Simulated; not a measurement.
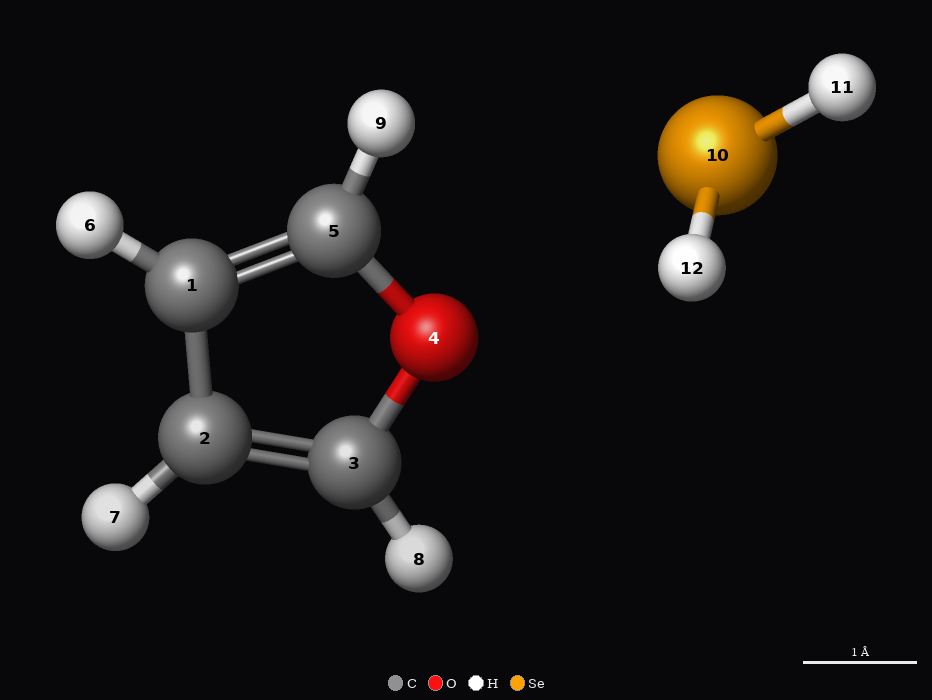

Source: calculation with the program.

Atoms carry their numbers in the input. Geometry: a pair of rigid molecules at a changed separation.

Describe the coordination of atom 3.

C3 has 3 neighbours (C2 at 1.35, O4 at 1.35, H8 at 1.08 Å); the arrangement is trigonal planar.

How are the neighbours of atom 2 arranged?

C2 has 3 neighbours (C1 at 1.43, C3 at 1.35, H7 at 1.08 Å); the arrangement is trigonal planar.

Describe the coordination of atom 4.

O4 has 2 neighbours (C3 at 1.35, C5 at 1.35 Å); the arrangement is bent.

Describe the coordination of atom 1.

C1 has 3 neighbours (C2 at 1.43, C5 at 1.35, H6 at 1.08 Å); the arrangement is trigonal planar.

What is the dihedral angle C2–C3–O4–C5?

0° in size, that is syn (eclipsed).

Timing: the PBE-D4/def2-TZVPPD run behind this (12 atoms in its input) took 5.5 s of wall time on one NVIDIA H100 GPU, with 2 threads of AMD EPYC 7R13. The host and GPU were shared, and the program was a development build.
